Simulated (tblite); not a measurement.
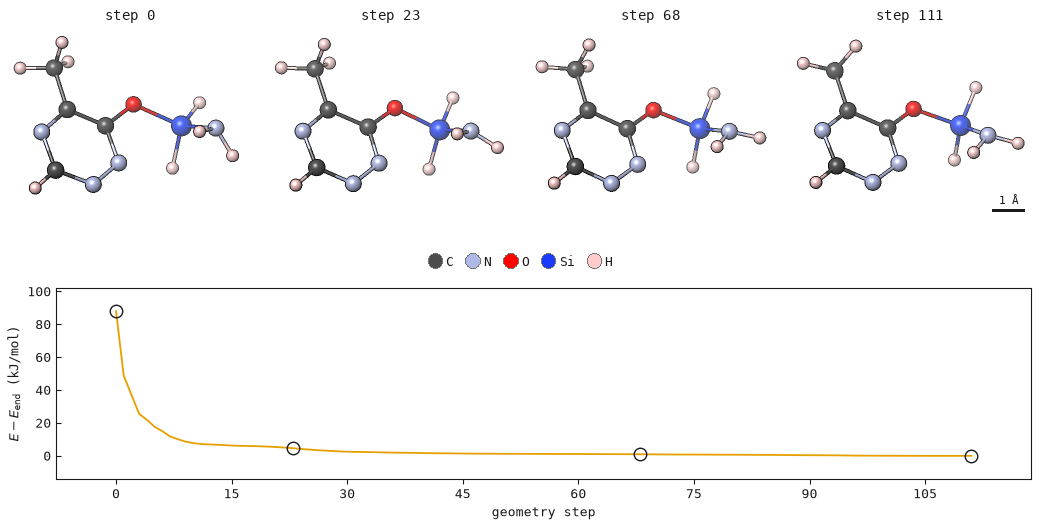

Frames of a relaxation of C4H8N4OSi, marked on the history of the run. A ball-and-stick model, seen at a tilt.

These are results of GFN2-xTB geometry optimisation, gas phase (tblite), not measurements. 

Q: Describe the path.

A: Over 111 geometry steps the energy falls by 88.0 kJ/mol. The largest move after the best rigid fit is that of an H atom, 0.72 Å. Largest moves by element: H 0.72 Å, N 0.35 Å, O 0.16 Å, C 0.15 Å, Si 0.03 Å. Among the contacts that change: C–O 1.401 → 1.312 Å, N–Si 1.795 → 1.715 Å, O–Si 1.737 → 1.662 Å, C–N 1.366 → 1.314 Å. Among the angles between lasting bonds that change: Si–N–H 105.1° → 119.4°, O–Si–H 108.6° → 98.5°, H–Si–H 106.6° → 114.4°. Among other motions, torsion angles change about C–C by about 30°, O–Si by about 20°. From step 0 to 23: H atoms move most (0.31 Å), energy −83.3 kJ/mol. From step 23 to 68: an H atom moves most (0.42 Å), energy −3.67 kJ/mol. From step 68 to 111: H atoms move most (0.44 Å), energy −0.96 kJ/mol.

The GFN2-xTB geometry optimisation behind this (18 atoms in its input) took 1.2 s of wall time on one thread of Intel Xeon at 2.7 GHz, with a peak memory of 0.18 GiB. The host was shared with other jobs, which can slow a run.
